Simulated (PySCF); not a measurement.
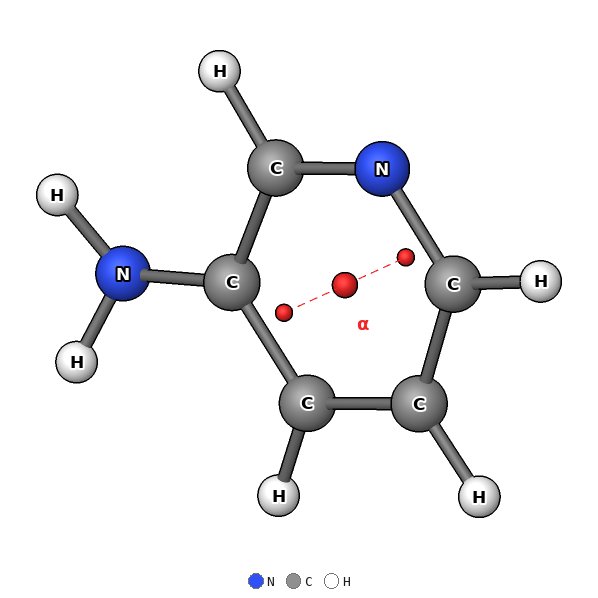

The small points mark where nucleus-independent chemical shifts (NICS) were computed: at the centre of each lettered ring and 1 Å above and below it. Computed geometry: PBE0-D3(BJ)/def2-SVP optimisation. No frequency run is at hand to confirm it as a minimum. Method: GIAO PBE0/pcSseg-1 NMR shielding, non-relativistic, gas phase (PySCF 2.14.0).

Give NICS(0), NICS(1) and the out-of-plane component NICS(1)zz for each ring (means of the two sides).

| ring | members | NICS(0) | NICS(1) | NICS(1)zz |
| --- | --- | --- | --- | --- |
| α | C5N | −7.4 | −10.3 | −25.5 |

Values in ppm.

### What do the values say about the ring currents?

Ring α: diatropic, as in an aromatic ring. NICS is one index among several.

Timing: the PBE0/pcSseg-1 NMR shielding run behind this (13 atoms in its input) took 16 s of wall time on one thread (processor not recorded).
